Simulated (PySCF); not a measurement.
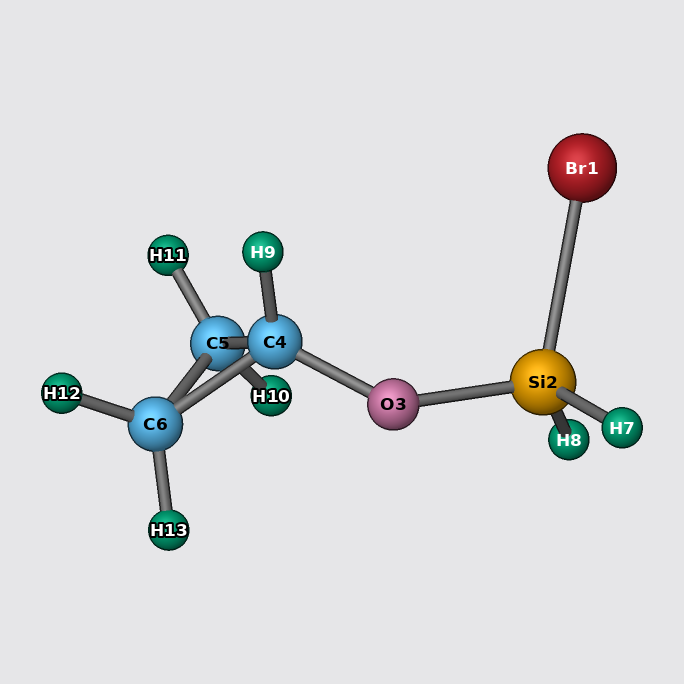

The questions are on isotropic NMR shieldings of the C atoms. Geometry: an image of a reaction path computed with GFN2-xTB, not a minimum. Method: GIAO PBE0/pcSseg-1 NMR shielding, non-relativistic, gas phase (PySCF 2.14.0).

Give the isotropic NMR shieldings of the C atoms atom by atom.

```csv
atom,σ (ppm)
C4,137.0
C5,179.5
C6,178.1
```

The PBE0/pcSseg-1 NMR shielding run behind this (13 atoms in its input) needed 50 s of wall time on one thread of Intel Xeon at 2.5 GHz, with a peak memory of 0.87 GiB. The host was shared with other jobs, which can slow a run.
